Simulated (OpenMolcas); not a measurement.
## Single-point calculation of SiF2 (part 1 of 2)

The run: single-point calculation of SiF2, SMILES F[Si]F. Method and program: FNO-MP2/cc-pV(D+d)Z, RHF (OpenMolcas 26.06).

The geometry comes from this level: PBE0-D4/def2-TZVP.

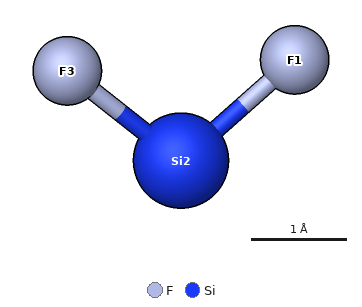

*The input geometry (ball-and-stick view, seen at a tilt; atoms are numbered from 1 in the order of the input).*

### Input file
```
&GATEWAY
 BASLIB=$CurrDir
 COORD=struct.xyz
 BASIS=cc-pVDpdZ
 GROUP=NoSym

&SEWARD
 MEDIUM

&SCF
 THRESHOLDS=1e-07 0.0001 0.0001 0.001
 ITERATIONS=66
 CORE
 PRORBITALS=1 2

&MBPT2
 FNOMP2=0.8
 DOMP2
 FROZEN=7
```

### File struct.xyz
```
3

F      0.166300     1.246800     0.229400
Si    -0.594900    -0.046400    -0.330100
F      0.428600    -1.200400     0.100700
```

Launched with:
```bash
export MOLCAS_MEM=300
pymolcas run.input > run.log
```

### What the program printed
```
--- Start Module: gateway ---

                                              &GATEWAY

                       available to each process: 300 MB of memory, 1 thread

 Basis Set     1 Label: F.CC-PVDPDZ
 Basis set is read from library:.
 basistype.tbl is not found

 Basis Set     2 Label: SI.CC-PVDPDZ
 Basis set is read from library:.
 basistype.tbl is not found

 Basis Set     3 Label: F.CC-PVDPDZ
 Basis set is read from library:.
 basistype.tbl is not found

++    Symmetry information:
      ---------------------

                    Character Table for C1

                             E
                    a        1  x, y, xy, Rz, z, xz, Ry, yz, Rx, I
--

++    Basis set information:
      ----------------------

      Basis set label: F.CC-PVDPDZ.........

      Electronic valence basis set:
      ------------------
      Associated Effective Charge   9.000000 au
      Associated Actual Charge      9.000000 au
      Nuclear Model: Point charge

      Shell  nPrim  nBasis  Cartesian Spherical Contaminant
         s       9       3        X
         p       4       2        X
         d       1       1                 X

      Basis set label: SI.CC-PVDPDZ.........

      Electronic valence basis set:
      ------------------
      Associated Effective Charge  14.000000 au
      Associated Actual Charge     14.000000 au
      Nuclear Model: Point charge

      Shell  nPrim  nBasis  Cartesian Spherical Contaminant
         s      12       4        X
         p       8       3        X
         d       2       2                 X

      Basis set label: F.CC-PVDPDZ.........

      Electronic valence basis set:
      ------------------
      Associated Effective Charge   9.000000 au
      Associated Actual Charge      9.000000 au
      Nuclear Model: Point charge

      Shell  nPrim  nBasis  Cartesian Spherical Contaminant
         s       9       3        X
         p       4       2        X
         d       1       1                 X
--

++    Molecular structure info:
      -------------------------

                    ************************************************
                    **** Cartesian Coordinates / bohr, angstrom ****
                    ************************************************

     Center  Label                x              y              z                     x              y              z
        1      F1               0.314261       2.356111       0.433503              0.166300       1.246800       0.229400
        2      SI2             -1.124198      -0.087683      -0.623799             -0.594900      -0.046400      -0.330100
        3      F3               0.809937      -2.268427       0.190295              0.428600      -1.200400       0.100700

                    ***************************************
                    *    InterNuclear Distances / bohr    *
                    ***************************************

               1 F1            2 SI2           3 F3
    1 F1       0.000000
    2 SI2      3.026414        0.000000
    3 F3       4.657381        3.026429        0.000000

                    *******************************************
                    *    InterNuclear Distances / angstrom    *
                    *******************************************

               1 F1            2 SI2           3 F3
    1 F1       0.000000
    2 SI2      1.601509        0.000000
    3 F3       2.464580        1.601517        0.000000
--

            Nuclear Potential Energy            100.65841358 au

--- Stop Module: gateway /rc=_RC_ALL_IS_WELL_ ---

--- Start Module: seward ---

                                              &SEWARD

                       available to each process: 300 MB of memory, 1 thread

               SEWARD will generate:
                  Multipole Moment integrals up to order  2
                  Kinetic Energy integrals
                  Nuclear Attraction integrals (point charge)
                  One-Electron Hamiltonian integrals
                  Velocity integrals
                  Orbital angular momentum around ( -0.1530  -0.0119  -0.0849 )
                  Velocity quadrupole around ( -0.1530  -0.0119  -0.0849 )
                  Cholesky decomposed two-electron repulsion integrals
                   - CD Threshold:   1.00E-06

                   Integrals are discarded if absolute value <: 1.00E-40
                   Integral cutoff threshold is set to       <: 1.00E-40

            Nuclear Potential Energy            100.65841358 au

      Basis set specifications :
      Symmetry species         a
      Basis functions           51

--- Stop Module: seward /rc=_RC_ALL_IS_WELL_ ---

--- Start Module: scf ---

                                                &SCF

                       available to each process: 300 MB of memory, 1 thread

++    Input section:
      --------------

      Header of the integral files:

      Cartesian coordinates in angstrom:
      -----------------------------------------------------
      No.  Label        X            Y            Z
      -----------------------------------------------------
       1   F1         0.16630000   1.24680000   0.22940000
       2   SI2       -0.59490000  -0.04640000  -0.33010000
       3   F3         0.42860000  -1.20040000   0.10070000
      -----------------------------------------------------
      Nuclear repulsion energy =  100.65841358
--

++    Orbital specifications:
      -----------------------

      Symmetry species               1
                                     a
      Frozen orbitals                0
      Aufbau                        16
      Start temperature = 0.500
      End temperature   = 0.010
      Temperature Factor= 0.460
      Deleted orbitals               0
      Total number of orbitals      51
      Number of basis functions     51
--

      Molecular charge                           0.000

++    Optimization specifications:
      ----------------------------

      SCF Algorithm: LK-Cholesky
      LK screening threshold:                     4.50E-02
      Local-Exchange (LK) algorithm.
       - the density matrix is decomposed
      The actual AO density is used
      Number of density matrices in core                 5
      Maximum number of NDDO SCF iterations             66
      Maximum number of HF SCF iterations               66
      Threshold for SCF energy change             1.00E-07
      Threshold for density matrix                1.00E-04
      Threshold for Fock matrix                   1.00E-04
      Threshold for linear dependence             1.00E-09
      Threshold at which DIIS is turned on        1.50E-01
      Maximum depth in the DIIS procedure                5
      Maximum depth in the BFGS Hessian update          30
      Threshold at which QNR/C2DIIS is turned on  7.50E-02
      Threshold for Norm(delta) (QNR/C2DIIS)      1.00E-03
      All orbitals punched on: SCFORB
--

      Starting vectors from core diagonalization

++ Convergence information
                                   SCF        iterations: Energy and convergence statistics

Iter     Tot. SCF        One-elec.       Two-elec.     Energy      Max Dij or  Max Fij      DNorm      TNorm      AccCon     Time
         Energy          Energy          Energy        Change      Delta Norm                                                in Sec.
   1  -454.694214529  -915.265283002   359.912654892   0.00E+00    6.50E-01*   1.52E+00*    2.54E+01   1.33E+02   None         0.
   2  -480.983379063  -841.133480189   259.491687544  -2.63E+01*   3.09E-01*   1.04E+00*    1.94E+01   1.15E+02   EDIIS        0.
   3  -487.104325092  -888.190133675   300.427395002  -6.12E+00*   2.46E-01*   3.77E-01*    1.17E+01   1.23E+02   EDIIS        0.
   4  -487.811045950  -877.396968860   288.927509329  -7.07E-01*   1.02E-01*   9.47E-02*    8.09E+00   1.21E+02   EDIIS        0.
   5  -487.887753068  -881.465964568   292.919797919  -7.67E-02*   7.14E-02*   5.69E-02*    8.48E+00   1.21E+02   EDIIS        0.
   6  -487.897816232  -879.358369548   290.802139735  -1.01E-02*   2.11E-02*   2.72E-02*    8.34E+00   1.21E+02   EDIIS        0.
   7  -487.904383786  -880.393964218   291.831166851  -6.57E-03*   1.43E-02*   1.08E-02*    8.39E+00   1.21E+02   EDIIS        0.

       Fermi aufbau procedure completed!
      nOcc=   16

   8  -487.904749314  -880.013187600   291.450024704  -3.66E-04*   9.02E-04*   4.01E-03*    8.37E+00   1.21E+02   c2DIIS       0.
   9  -487.905008979  -880.164451028   291.601028468  -2.60E-04*   4.61E-04    1.97E-04*    8.38E+00   1.21E+02   QNRc2DIIS    0.
  10  -487.905009624  -880.163174079   291.599750873  -6.45E-07*   3.31E-04    8.17E-05     8.38E+00   1.21E+02   QNRc2DIIS    0.
  11  -487.905009752  -880.164182246   291.600758913  -1.28E-07*   3.53E-05    2.85E-05     8.38E+00   1.21E+02   QNRc2DIIS    0.
  12  -487.905009758  -880.163534862   291.600111523  -6.10E-09    1.95E-05    6.39E-06     8.38E+00   1.21E+02   QNRc2DIIS    0.

       Convergence after  12 Iterations
--

 *****************************************************************************************************************************
 *                                             SCF/KS-DFT Program, Final results                                             *
 *                                                       Final Results                                                       *
 *****************************************************************************************************************************

::    Total SCF energy                               -487.9050097579
      One-electron energy                            -880.1635348617
      Two-electron energy                             291.6001115225
      Nuclear repulsion energy                        100.6584135812
      Kinetic energy (interpolated)                   487.8597505634
      Virial theorem                                    1.0000927709
      Total spin, S(S+1)                                0.0000000000
      Total spin, S                                     0.0000000000
      Max non-diagonal density matrix element           0.0000275667
      Max non-diagonal Fock matrix element              0.0000036124

      All orbitals with orbital energies smaller than  E(LUMO)+0.5 are printed

++    Molecular orbitals:
      -------------------

      Title: SCF orbitals

      Molecular orbitals for symmetry species 1: a
```

The OpenMolcas run behind this (3 atoms in its input) took 2.1 s (wall time) on one thread of Arm Neoverse V2. The host was shared with other jobs.
